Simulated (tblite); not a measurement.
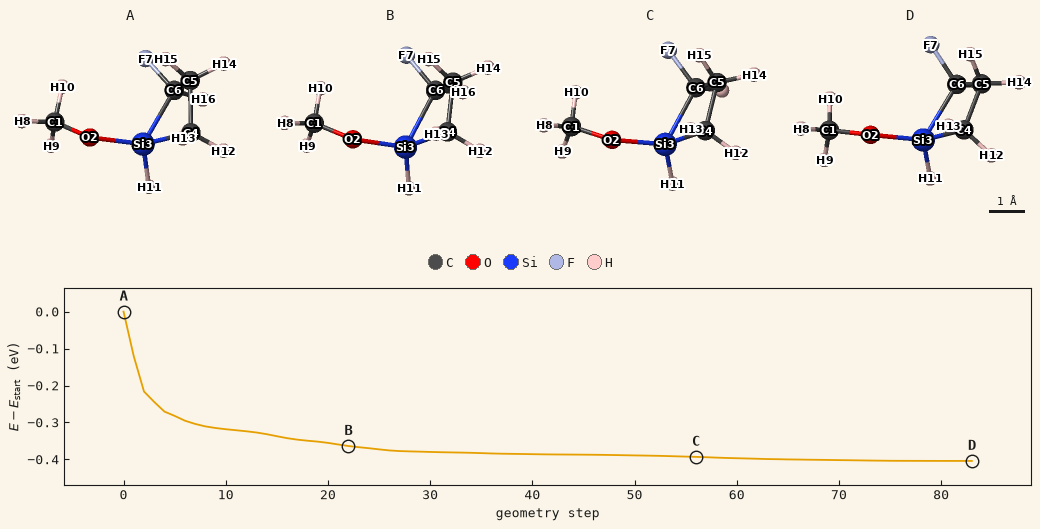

Frames of a relaxation of C4H9FOSi, marked on the history of the run. Style: ball-and-stick. Shown at a tilt.

Theory: GFN2-xTB geometry optimisation, gas phase in tblite 0.8.0. 

Q: Describe the path.

A: The atom that moves furthest after the best rigid fit is H14 (0.73 Å). Largest moves by element: H 0.73 Å, F 0.58 Å, C 0.34 Å, O 0.22 Å, Si 0.16 Å. Some distances before and after: O2–Si3 1.660 → 1.612 Å, C6–F7 1.355 → 1.390 Å, C1–O2 1.435 → 1.402 Å, C4–C5 1.576 → 1.544 Å. Among the angles between lasting bonds that change: C1–O2–Si3 117.6° → 130.5°, F7–C6–H16 111.8° → 105.1°, Si3–C6–H16 111.7° → 118.4°. Among other motions, torsion angles change about C5–C6 by about 25°, C4–C5 by about 25°, Si3–C4 by about 20°. After 83 geometry steps the energy has fallen by 0.404 eV. From step 0 to 22: H12 moves most (0.26 Å), energy −0.364 eV. From step 22 to 56: H15 moves most (0.33 Å), energy −0.029 eV. From step 56 to 83: H atoms move most (0.32 Å), energy −0.011 eV.

```csv
step,"E − E(0), eV"
0,0.0000
1,-0.1208
2,-0.2161
3,-0.2445
4,-0.2705
5,-0.2822
6,-0.2951
7,-0.3039
8,-0.3106
9,-0.3150
10,-0.3183
14,-0.3316
18,-0.3494
22,-0.3637
25,-0.3728
29,-0.3790
33,-0.3815
37,-0.3845
41,-0.3862
45,-0.3871
48,-0.3882
52,-0.3901
56,-0.3931
60,-0.3968
64,-0.3994
68,-0.4011
71,-0.4022
75,-0.4037
79,-0.4040
83,-0.4041
```

Time and hardware: the GFN2-xTB geometry optimisation behind this (16 atoms in its input) took 1.6 s of wall time on one thread of Intel Xeon at 2.5 GHz, with a peak memory of 0.18 GiB. The host was shared with other jobs, which can slow a run.
